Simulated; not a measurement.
GaH4ClO: molecular dynamics (part 1 of 5)

The run: molecular dynamics of GaH4ClO. Method and program: RHF/def2-SVP.

It belongs to a series of runs on one base structure; here: dynamics from the highest image of the converged band. Figures and captions count atoms from 1; the log counts them from 0 in places.

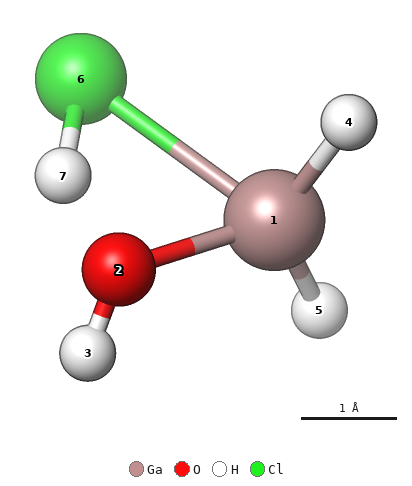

Fig. 1: The structure as given in the input (ball-and-stick view, seen at a tilt; atoms are numbered from 1 in the order of the input). Sticks mark near contacts. Bond lengths as drawn: Cl–Ga 2.72 Å, Cl–H 1.42 Å, Ga–H 1.55 to 1.56 Å, Ga–O 1.88 Å and H–O 0.95 Å.

**Input**
```yaml
crystal:
  periodic: [false, false, false]
  atoms:
    - { symbol: Ga, position_ang: [0.018734, -0.006551, 0.032601] }
    - { symbol: O, position_ang: [-0.099442, 0.069055, 1.908644] }
    - { symbol: H, position_ang: [-0.867835, -0.253681, 2.357674] }
    - { symbol: H, position_ang: [1.462691, -0.259423, -0.483679] }
    - { symbol: H, position_ang: [-1.364818, -0.194061, -0.665201] }
    - { symbol: Cl, position_ang: [0.120877, 2.571377, 0.883811] }
    - { symbol: H, position_ang: [-0.006005, 1.466585, 1.763048] }
basis:
  gaussian: { orbitals: def2-SVP }
hamiltonian:
  xc: hf
md:
  timestep: 0.5
  n_steps: 200
  ensemble: nve
  temperature: 300.0
  initial_velocities: maxwell_boltzmann
  seed: 4224
```

Machine: 1 thread of Arm Neoverse V2, 24 GiB of memory available, shared host.

Launch command:
```bash
dft run input.yaml --threads 1 --pin off --max-ram 2048MiB --backend cpu --events-out ev --progress --plain --runs-dir out
```

**Output**
```
Engine: dft, aarch64-unknown-linux-gnu
Functional definition: HF
  exchange = exact_x
  correlation = 0
866 factors; integrals over basis functions are off by at most 5.6e-4 eV
mean field evaluation 1: about -66924.2708 eV, gradient 3.2e1 eV
mean field evaluation 2: about -66924.2725 eV, gradient 3.2e1 eV
mean field evaluation 4: about -66926.4110 eV, gradient 2.4e0 eV
mean field evaluation 8: about -66926.4314 eV, gradient 1.0e-4 eV
mean field -66926.43142477 eV, -2459.5009904956 hartree, gradient 2.1e-5 eV, S^2 0.000000; 0 other end points of the search recorded, 0 dependent functions left out
the calculation of the forces begins
reference -66926.43142477 eV, -2459.5009904956 hartree; 30, 30 occupied and 54, 54 virtual orbitals, 866 factors
md step     0: t =     0.00 fs  T =   300.0 K  F+E_penalty+E_count = -66926.43142477 eV  E_kin = 0.193890 eV  conserved = -66926.23753477 eV  (28 SCF iters)
these checks for a lower state are left out or cut short: starts, cluster_reference, orbital_swaps, neighbouring_geometries, increment
866 factors; integrals over basis functions are off by at most 5.6e-4 eV
mean field evaluation 16: about -66926.4290 eV, gradient 7.1e-5 eV
mean field -66926.42903070 eV, -2459.5009025155 hartree, gradient 7.1e-5 eV, S^2 0.000000; 0 other end points of the search recorded, 0 dependent functions left out
the calculation of the forces begins
reference -66926.42903070 eV, -2459.5009025155 hartree; 30, 30 occupied and 54, 54 virtual orbitals, 866 factors
md step     1: t =     0.50 fs  T =   296.3 K  F+E_penalty+E_count = -66926.42903070 eV  E_kin = 0.191509 eV  conserved = -66926.23752157 eV  (22 SCF iters)
[... from here on the SCF iterations and repeated set-up lines of each step are left out, up to the last step ...]
md step     2: t =     1.00 fs  T =   285.6 K  F+E_penalty+E_count = -66926.42206709 eV  E_kin = 0.184603 eV  conserved = -66926.23746430 eV  (22 SCF iters)
md step     3: t =     1.50 fs  T =   269.4 K  F+E_penalty+E_count = -66926.41146389 eV  E_kin = 0.174084 eV  conserved = -66926.23738034 eV  (22 SCF iters)
md step     4: t =     2.00 fs  T =   249.5 K  F+E_penalty+E_count = -66926.39856665 eV  E_kin = 0.161275 eV  conserved = -66926.23729168 eV  (22 SCF iters)
md step     5: t =     2.50 fs  T =   228.3 K  F+E_penalty+E_count = -66926.38478900 eV  E_kin = 0.147573 eV  conserved = -66926.23721612 eV  (22 SCF iters)
md step     6: t =     3.00 fs  T =   207.6 K  F+E_penalty+E_count = -66926.37132737 eV  E_kin = 0.134163 eV  conserved = -66926.23716419 eV  (23 SCF iters)
md step     7: t =     3.50 fs  T =   188.6 K  F+E_penalty+E_count = -66926.35901661 eV  E_kin = 0.121885 eV  conserved = -66926.23713128 eV  (23 SCF iters)
md step     8: t =     4.00 fs  T =   172.1 K  F+E_penalty+E_count = -66926.34836851 eV  E_kin = 0.111259 eV  conserved = -66926.23710951 eV  (23 SCF iters)
md step     9: t =     4.50 fs  T =   158.8 K  F+E_penalty+E_count = -66926.33970829 eV  E_kin = 0.102618 eV  conserved = -66926.23708988 eV  (23 SCF iters)
md step    10: t =     5.00 fs  T =   148.9 K  F+E_penalty+E_count = -66926.33331873 eV  E_kin = 0.096249 eV  conserved = -66926.23707023 eV  (24 SCF iters)
md step    11: t =     5.50 fs  T =   143.0 K  F+E_penalty+E_count = -66926.32947281 eV  E_kin = 0.092414 eV  conserved = -66926.23705897 eV  (24 SCF iters)
md step    12: t =     6.00 fs  T =   141.2 K  F+E_penalty+E_count = -66926.32830683 eV  E_kin = 0.091237 eV  conserved = -66926.23706956 eV  (24 SCF iters)
md step    13: t =     6.50 fs  T =   143.1 K  F+E_penalty+E_count = -66926.32961040 eV  E_kin = 0.092496 eV  conserved = -66926.23711395 eV  (24 SCF iters)
md step    14: t =     7.00 fs  T =   147.8 K  F+E_penalty+E_count = -66926.33267744 eV  E_kin = 0.095491 eV  conserved = -66926.23718649 eV  (23 SCF iters)
md step    15: t =     7.50 fs  T =   153.4 K  F+E_penalty+E_count = -66926.33638179 eV  E_kin = 0.099114 eV  conserved = -66926.23726763 eV  (23 SCF iters)
md step    16: t =     8.00 fs  T =   158.0 K  F+E_penalty+E_count = -66926.33947399 eV  E_kin = 0.102142 eV  conserved = -66926.23733182 eV  (24 SCF iters)
md step    17: t =     8.50 fs  T =   160.3 K  F+E_penalty+E_count = -66926.34097149 eV  E_kin = 0.103612 eV  conserved = -66926.23735935 eV  (24 SCF iters)
md step    18: t =     9.00 fs  T =   159.5 K  F+E_penalty+E_count = -66926.34045940 eV  E_kin = 0.103115 eV  conserved = -66926.23734431 eV  (23 SCF iters)
md step    19: t =     9.50 fs  T =   156.1 K  F+E_penalty+E_count = -66926.33818438 eV  E_kin = 0.100891 eV  conserved = -66926.23729351 eV  (23 SCF iters)
md step    20: t =    10.00 fs  T =   151.2 K  F+E_penalty+E_count = -66926.33494538 eV  E_kin = 0.097724 eV  conserved = -66926.23722115 eV  (24 SCF iters)
md step    21: t =    10.50 fs  T =   146.6 K  F+E_penalty+E_count = -66926.33186751 eV  E_kin = 0.094724 eV  conserved = -66926.23714309 eV  (24 SCF iters)
md step    22: t =    11.00 fs  T =   144.0 K  F+E_penalty+E_count = -66926.33016356 eV  E_kin = 0.093095 eV  conserved = -66926.23706834 eV  (24 SCF iters)
md step    23: t =    11.50 fs  T =   145.4 K  F+E_penalty+E_count = -66926.33098087 eV  E_kin = 0.093981 eV  conserved = -66926.23700005 eV  (28 SCF iters)
md step    24: t =    12.00 fs  T =   152.3 K  F+E_penalty+E_count = -66926.33536202 eV  E_kin = 0.098428 eV  conserved = -66926.23693393 eV  (24 SCF iters)
md step    25: t =    12.50 fs  T =   166.3 K  F+E_penalty+E_count = -66926.34431483 eV  E_kin = 0.107452 eV  conserved = -66926.23686274 eV  (24 SCF iters)
md step    26: t =    13.00 fs  T =   189.0 K  F+E_penalty+E_count = -66926.35892731 eV  E_kin = 0.122145 eV  conserved = -66926.23678191 eV  (24 SCF iters)
md step    27: t =    13.50 fs  T =   222.4 K  F+E_penalty+E_count = -66926.38044321 eV  E_kin = 0.143750 eV  conserved = -66926.23669300 eV  (23 SCF iters)
md step    28: t =    14.00 fs  T =   268.7 K  F+E_penalty+E_count = -66926.41024205 eV  E_kin = 0.173635 eV  conserved = -66926.23660669 eV  (24 SCF iters)
md step    29: t =    14.50 fs  T =   329.8 K  F+E_penalty+E_count = -66926.44970687 eV  E_kin = 0.213165 eV  conserved = -66926.23654162 eV  (24 SCF iters)
md step    30: t =    15.00 fs  T =   407.6 K  F+E_penalty+E_count = -66926.49997688 eV  E_kin = 0.263441 eV  conserved = -66926.23653570 eV  (26 SCF iters)
md step    31: t =    15.50 fs  T =   502.5 K  F+E_penalty+E_count = -66926.56143646 eV  E_kin = 0.324761 eV  conserved = -66926.23667499 eV  (25 SCF iters)
md step    32: t =    16.00 fs  T =   611.8 K  F+E_penalty+E_count = -66926.63254014 eV  E_kin = 0.395407 eV  conserved = -66926.23713357 eV  (24 SCF iters)
md step    33: t =    16.50 fs  T =   726.1 K  F+E_penalty+E_count = -66926.70744619 eV  E_kin = 0.469266 eV  conserved = -66926.23817992 eV  (25 SCF iters)
md step    34: t =    17.00 fs  T =   823.9 K  F+E_penalty+E_count = -66926.77252261 eV  E_kin = 0.532489 eV  conserved = -66926.24003344 eV  (25 SCF iters)
md step    35: t =    17.50 fs  T =   869.2 K  F+E_penalty+E_count = -66926.80413758 eV  E_kin = 0.561752 eV  conserved = -66926.24238595 eV  (25 SCF iters)
md step    36: t =    18.00 fs  T =   821.9 K  F+E_penalty+E_count = -66926.77483360 eV  E_kin = 0.531178 eV  conserved = -66926.24365584 eV  (25 SCF iters)
md step    37: t =    18.50 fs  T =   674.7 K  F+E_penalty+E_count = -66926.67728540 eV  E_kin = 0.436041 eV  conserved = -66926.24124458 eV  (25 SCF iters)
md step    38: t =    19.00 fs  T =   499.9 K  F+E_penalty+E_count = -66926.55818521 eV  E_kin = 0.323090 eV  conserved = -66926.23509544 eV  (25 SCF iters)
md step    39: t =    19.50 fs  T =   432.8 K  F+E_penalty+E_count = -66926.51102905 eV  E_kin = 0.279742 eV  conserved = -66926.23128749 eV  (26 SCF iters)
md step    40: t =    20.00 fs  T =   548.6 K  F+E_penalty+E_count = -66926.58960350 eV  E_kin = 0.354566 eV  conserved = -66926.23503709 eV  (26 SCF iters)
md step    41: t =    20.50 fs  T =   771.1 K  F+E_penalty+E_count = -66926.74015398 eV  E_kin = 0.498351 eV  conserved = -66926.24180290 eV  (25 SCF iters)
md step    42: t =    21.00 fs  T =   953.7 K  F+E_penalty+E_count = -66926.86130937 eV  E_kin = 0.616370 eV  conserved = -66926.24493959 eV  (26 SCF iters)
md step    43: t =    21.50 fs  T =  1011.9 K  F+E_penalty+E_count = -66926.89787295 eV  E_kin = 0.653991 eV  conserved = -66926.24388210 eV  (25 SCF iters)
md step    44: t =    22.00 fs  T =   952.3 K  F+E_penalty+E_count = -66926.85669027 eV  E_kin = 0.615469 eV  conserved = -66926.24122111 eV  (25 SCF iters)
md step    45: t =    22.50 fs  T =   826.4 K  F+E_penalty+E_count = -66926.77291978 eV  E_kin = 0.534122 eV  conserved = -66926.23879762 eV  (25 SCF iters)
md step    46: t =    23.00 fs  T =   688.1 K  F+E_penalty+E_count = -66926.68186087 eV  E_kin = 0.444724 eV  conserved = -66926.23713641 eV  (29 SCF iters)
md step    47: t =    23.50 fs  T =   577.1 K  F+E_penalty+E_count = -66926.60907593 eV  E_kin = 0.372952 eV  conserved = -66926.23612440 eV  (27 SCF iters)
md step    48: t =    24.00 fs  T =   518.6 K  F+E_penalty+E_count = -66926.57072184 eV  E_kin = 0.335181 eV  conserved = -66926.23554061 eV  (26 SCF iters)
md step    49: t =    24.50 fs  T =   527.5 K  F+E_penalty+E_count = -66926.57622247 eV  E_kin = 0.340932 eV  conserved = -66926.23528999 eV  (26 SCF iters)
md step    50: t =    25.00 fs  T =   609.6 K  F+E_penalty+E_count = -66926.62946257 eV  E_kin = 0.393986 eV  conserved = -66926.23547692 eV  (27 SCF iters)
md step    51: t =    25.50 fs  T =   759.4 K  F+E_penalty+E_count = -66926.72719220 eV  E_kin = 0.490774 eV  conserved = -66926.23641825 eV  (25 SCF iters)
md step    52: t =    26.00 fs  T =   953.0 K  F+E_penalty+E_count = -66926.85452112 eV  E_kin = 0.615939 eV  conserved = -66926.23858185 eV  (25 SCF iters)
md step    53: t =    26.50 fs  T =  1139.7 K  F+E_penalty+E_count = -66926.97884642 eV  E_kin = 0.736577 eV  conserved = -66926.24226967 eV  (26 SCF iters)
md step    54: t =    27.00 fs  T =  1239.6 K  F+E_penalty+E_count = -66927.04779308 eV  E_kin = 0.801128 eV  conserved = -66926.24666498 eV  (26 SCF iters)
md step    55: t =    27.50 fs  T =  1171.9 K  F+E_penalty+E_count = -66927.00575824 eV  E_kin = 0.757429 eV  conserved = -66926.24832904 eV  (27 SCF iters)
md step    56: t =    28.00 fs  T =   935.7 K  F+E_penalty+E_count = -66926.84709320 eV  E_kin = 0.604765 eV  conserved = -66926.24232828 eV  (26 SCF iters)
md step    57: t =    28.50 fs  T =   691.2 K  F+E_penalty+E_count = -66926.67797980 eV  E_kin = 0.446728 eV  conserved = -66926.23125197 eV  (25 SCF iters)
md step    58: t =    29.00 fs  T =   670.1 K  F+E_penalty+E_count = -66926.66229709 eV  E_kin = 0.433112 eV  conserved = -66926.22918503 eV  (26 SCF iters)
md step    59: t =    29.50 fs  T =   912.6 K  F+E_penalty+E_count = -66926.82913249 eV  E_kin = 0.589837 eV  conserved = -66926.23929596 eV  (26 SCF iters)
md step    60: t =    30.00 fs  T =  1213.9 K  F+E_penalty+E_count = -66927.03221084 eV  E_kin = 0.784526 eV  conserved = -66926.24768466 eV  (25 SCF iters)
md step    61: t =    30.50 fs  T =  1371.7 K  F+E_penalty+E_count = -66927.13442350 eV  E_kin = 0.886508 eV  conserved = -66926.24791591 eV  (26 SCF iters)
md step    62: t =    31.00 fs  T =  1344.0 K  F+E_penalty+E_count = -66927.11260570 eV  E_kin = 0.868641 eV  conserved = -66926.24396518 eV  (26 SCF iters)
md step    63: t =    31.50 fs  T =  1197.7 K  F+E_penalty+E_count = -66927.01400884 eV  E_kin = 0.774065 eV  conserved = -66926.23994417 eV  (26 SCF iters)
md step    64: t =    32.00 fs  T =  1018.6 K  F+E_penalty+E_count = -66926.89551087 eV  E_kin = 0.658334 eV  conserved = -66926.23717662 eV  (25 SCF iters)
md step    65: t =    32.50 fs  T =   872.1 K  F+E_penalty+E_count = -66926.79920548 eV  E_kin = 0.563641 eV  conserved = -66926.23556434 eV  (26 SCF iters)
md step    66: t =    33.00 fs  T =   798.3 K  F+E_penalty+E_count = -66926.75069882 eV  E_kin = 0.515917 eV  conserved = -66926.23478210 eV  (27 SCF iters)
md step    67: t =    33.50 fs  T =   816.8 K  F+E_penalty+E_count = -66926.76262098 eV  E_kin = 0.527921 eV  conserved = -66926.23469959 eV  (28 SCF iters)
md step    68: t =    34.00 fs  T =   929.4 K  F+E_penalty+E_count = -66926.83613712 eV  E_kin = 0.600690 eV  conserved = -66926.23544706 eV  (26 SCF iters)
md step    69: t =    34.50 fs  T =  1116.6 K  F+E_penalty+E_count = -66926.95902910 eV  E_kin = 0.721661 eV  conserved = -66926.23736811 eV  (28 SCF iters)
md step    70: t =    35.00 fs  T =  1331.2 K  F+E_penalty+E_count = -66927.10119363 eV  E_kin = 0.860383 eV  conserved = -66926.24081080 eV  (25 SCF iters)
md step    71: t =    35.50 fs  T =  1494.5 K  F+E_penalty+E_count = -66927.21134159 eV  E_kin = 0.965897 eV  conserved = -66926.24544504 eV  (26 SCF iters)
md step    72: t =    36.00 fs  T =  1511.9 K  F+E_penalty+E_count = -66927.22597356 eV  E_kin = 0.977167 eV  conserved = -66926.24880669 eV  (26 SCF iters)
md step    73: t =    36.50 fs  T =  1337.5 K  F+E_penalty+E_count = -66927.11026447 eV  E_kin = 0.864456 eV  conserved = -66926.24580888 eV  (25 SCF iters)
md step    74: t =    37.00 fs  T =  1072.4 K  F+E_penalty+E_count = -66926.92810400 eV  E_kin = 0.693080 eV  conserved = -66926.23502401 eV  (25 SCF iters)
md step    75: t =    37.50 fs  T =   953.9 K  F+E_penalty+E_count = -66926.84460101 eV  E_kin = 0.616522 eV  conserved = -66926.22807873 eV  (25 SCF iters)
md step    76: t =    38.00 fs  T =  1118.7 K  F+E_penalty+E_count = -66926.95814269 eV  E_kin = 0.723003 eV  conserved = -66926.23513959 eV  (25 SCF iters)
md step    77: t =    38.50 fs  T =  1428.5 K  F+E_penalty+E_count = -66927.16891718 eV  E_kin = 0.923270 eV  conserved = -66926.24564686 eV  (25 SCF iters)
md step    78: t =    39.00 fs  T =  1650.6 K  F+E_penalty+E_count = -66927.31528812 eV  E_kin = 1.066765 eV  conserved = -66926.24852331 eV  (25 SCF iters)
md step    79: t =    39.50 fs  T =  1685.9 K  F+E_penalty+E_count = -66927.33506795 eV  E_kin = 1.089604 eV  conserved = -66926.24546398 eV  (26 SCF iters)
md step    80: t =    40.00 fs  T =  1574.6 K  F+E_penalty+E_count = -66927.25896161 eV  E_kin = 1.017694 eV  conserved = -66926.24126731 eV  (24 SCF iters)
md step    81: t =    40.50 fs  T =  1402.1 K  F+E_penalty+E_count = -66927.14420975 eV  E_kin = 0.906148 eV  conserved = -66926.23806143 eV  (24 SCF iters)
md step    82: t =    41.00 fs  T =  1241.9 K  F+E_penalty+E_count = -66927.03868308 eV  E_kin = 0.802638 eV  conserved = -66926.23604500 eV  (24 SCF iters)
md step    83: t =    41.50 fs  T =  1143.6 K  F+E_penalty+E_count = -66926.97406774 eV  E_kin = 0.739135 eV  conserved = -66926.23493261 eV  (25 SCF iters)
md step    84: t =    42.00 fs  T =  1135.3 K  F+E_penalty+E_count = -66926.96828932 eV  E_kin = 0.733733 eV  conserved = -66926.23455635 eV  (26 SCF iters)
md step    85: t =    42.50 fs  T =  1226.0 K  F+E_penalty+E_count = -66927.02733504 eV  E_kin = 0.792351 eV  conserved = -66926.23498444 eV  (25 SCF iters)
md step    86: t =    43.00 fs  T =  1404.3 K  F+E_penalty+E_count = -66927.14407130 eV  E_kin = 0.907570 eV  conserved = -66926.23650169 eV  (25 SCF iters)
md step    87: t =    43.50 fs  T =  1632.2 K  F+E_penalty+E_count = -66927.29434873 eV  E_kin = 1.054869 eV  conserved = -66926.23947960 eV  (25 SCF iters)
md step    88: t =    44.00 fs  T =  1839.6 K  F+E_penalty+E_count = -66927.43283200 eV  E_kin = 1.188927 eV  conserved = -66926.24390513 eV  (26 SCF iters)
md step    89: t =    44.50 fs  T =  1931.4 K  F+E_penalty+E_count = -66927.49645429 eV  E_kin = 1.248257 eV  conserved = -66926.24819763 eV  (26 SCF iters)
md step    90: t =    45.00 fs  T =  1832.9 K  F+E_penalty+E_count = -66927.43262292 eV  E_kin = 1.184619 eV  conserved = -66926.24800378 eV  (25 SCF iters)
md step    91: t =    45.50 fs  T =  1584.2 K  F+E_penalty+E_count = -66927.26327710 eV  E_kin = 1.023842 eV  conserved = -66926.23943492 eV  (25 SCF iters)
md step    92: t =    46.00 fs  T =  1389.3 K  F+E_penalty+E_count = -66927.12715472 eV  E_kin = 0.897882 eV  conserved = -66926.22927300 eV  (28 SCF iters)
md step    93: t =    46.50 fs  T =  1454.0 K  F+E_penalty+E_count = -66927.17103058 eV  E_kin = 0.939712 eV  conserved = -66926.23131812 eV  (26 SCF iters)
md step    94: t =    47.00 fs  T =  1739.4 K  F+E_penalty+E_count = -66927.36645102 eV  E_kin = 1.124183 eV  conserved = -66926.24226828 eV  (25 SCF iters)
md step    95: t =    47.50 fs  T =  2016.2 K  F+E_penalty+E_count = -66927.55149851 eV  E_kin = 1.303081 eV  conserved = -66926.24841790 eV  (24 SCF iters)
md step    96: t =    48.00 fs  T =  2122.1 K  F+E_penalty+E_count = -66927.61868814 eV  E_kin = 1.371519 eV  conserved = -66926.24716926 eV  (24 SCF iters)
md step    97: t =    48.50 fs  T =  2051.7 K  F+E_penalty+E_count = -66927.56907897 eV  E_kin = 1.326045 eV  conserved = -66926.24303401 eV  (22 SCF iters)
md step    98: t =    49.00 fs  T =  1882.7 K  F+E_penalty+E_count = -66927.45597017 eV  E_kin = 1.216774 eV  conserved = -66926.23919653 eV  (22 SCF iters)
md step    99: t =    49.50 fs  T =  1700.1 K  F+E_penalty+E_count = -66927.33533773 eV  E_kin = 1.098805 eV  conserved = -66926.23653261 eV  (23 SCF iters)
md step   100: t =    50.00 fs  T =  1568.1 K  F+E_penalty+E_count = -66927.24841499 eV  E_kin = 1.013435 eV  conserved = -66926.23497965 eV  (23 SCF iters)
md step   101: t =    50.50 fs  T =  1525.1 K  F+E_penalty+E_count = -66927.22004654 eV  E_kin = 0.985676 eV  conserved = -66926.23437039 eV  (23 SCF iters)
md step   102: t =    51.00 fs  T =  1586.5 K  F+E_penalty+E_count = -66927.26007050 eV  E_kin = 1.025374 eV  conserved = -66926.23469626 eV  (24 SCF iters)
md step   103: t =    51.50 fs  T =  1743.6 K  F+E_penalty+E_count = -66927.36306879 eV  E_kin = 1.126907 eV  conserved = -66926.23616129 eV  (24 SCF iters)
md step   104: t =    52.00 fs  T =  1959.6 K  F+E_penalty+E_count = -66927.50559016 eV  E_kin = 1.266491 eV  conserved = -66926.23909930 eV  (23 SCF iters)
md step   105: t =    52.50 fs  T =  2164.4 K  F+E_penalty+E_count = -66927.64244554 eV  E_kin = 1.398866 eV  conserved = -66926.24357996 eV  (22 SCF iters)
md step   106: t =    53.00 fs  T =  2259.9 K  F+E_penalty+E_count = -66927.70885225 eV  E_kin = 1.460558 eV  conserved = -66926.24829401 eV  (22 SCF iters)
md step   107: t =    53.50 fs  T =  2160.0 K  F+E_penalty+E_count = -66927.64508392 eV  E_kin = 1.396030 eV  conserved = -66926.24905390 eV  (22 SCF iters)
md step   108: t =    54.00 fs  T =  1885.8 K  F+E_penalty+E_count = -66927.45987897 eV  E_kin = 1.218815 eV  conserved = -66926.24106441 eV  (22 SCF iters)
md step   109: t =    54.50 fs  T =  1635.8 K  F+E_penalty+E_count = -66927.28681001 eV  E_kin = 1.057196 eV  conserved = -66926.22961407 eV  (23 SCF iters)
md step   110: t =    55.00 fs  T =  1643.6 K  F+E_penalty+E_count = -66927.29241617 eV  E_kin = 1.062282 eV  conserved = -66926.23013396 eV  (23 SCF iters)
md step   111: t =    55.50 fs  T =  1899.6 K  F+E_penalty+E_count = -66927.46949360 eV  E_kin = 1.227738 eV  conserved = -66926.24175580 eV  (22 SCF iters)
md step   112: t =    56.00 fs  T =  2164.5 K  F+E_penalty+E_count = -66927.64811205 eV  E_kin = 1.398940 eV  conserved = -66926.24917181 eV  (22 SCF iters)
```

Time and hardware: the run behind this (7 atoms in its input) needed 5.2 min of wall time on one thread of Arm Neoverse V2. The machine was shared with other jobs. The program was a development build.
